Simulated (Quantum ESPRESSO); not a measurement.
# BiSI: electron bands

A single layer of BiSI with a hexagonal cell, 3.8 Å from its lowest to its highest nuclei, a = 4.086 Å in the plane. The bands below were computed with PBE in Quantum ESPRESSO (a plane-wave cutoff of 1034 eV). Dots are the computed points. Zero is the top of the valence band.

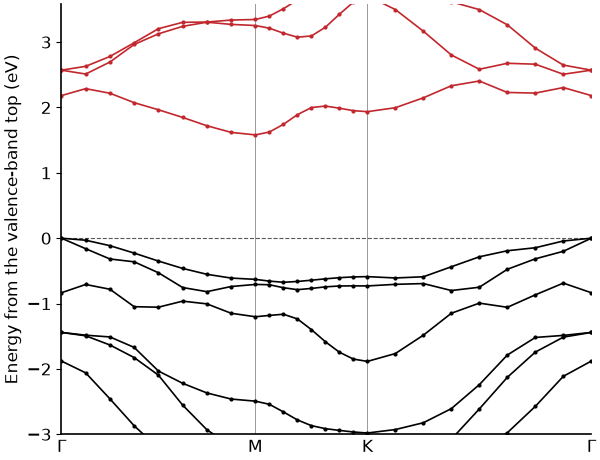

Along this path the valence-band top lies at Γ and the conduction-band bottom at M. That makes an indirect gap of 1.58 eV. Vertical transitions start at 2.18 eV, at Γ. Gaps from PBE tend to fall short of measured ones, often by a third or more. Spin–orbit coupling is left out.

| point | highest filled (eV) | lowest empty (eV) | difference (eV) |
| --- | --- | --- | --- |
| Γ | 0.00 | 2.18 | 2.18 |
| M | −0.63 | 1.58 | 2.21 |
| K | −0.59 | 1.94 | 2.52 |

Measured cost of this study's runs, whether or not they are used above (Quantum ESPRESSO's pw.x, PBE, BiSI, 3 atoms, cutoff 76 Ry), all on 4 MPI ranks of Arm Neoverse V1, shared host:

| run | k-mesh | wall time |
| --- | --- | --- |
| SCF | 9×9×1 | 41 s |
| bands at fixed density | – | 22 s |

Each time is that of one step. Some steps read the files of earlier runs, which need not all be listed here.

[This study's Quantum ESPRESSO runs used version 7.5.]
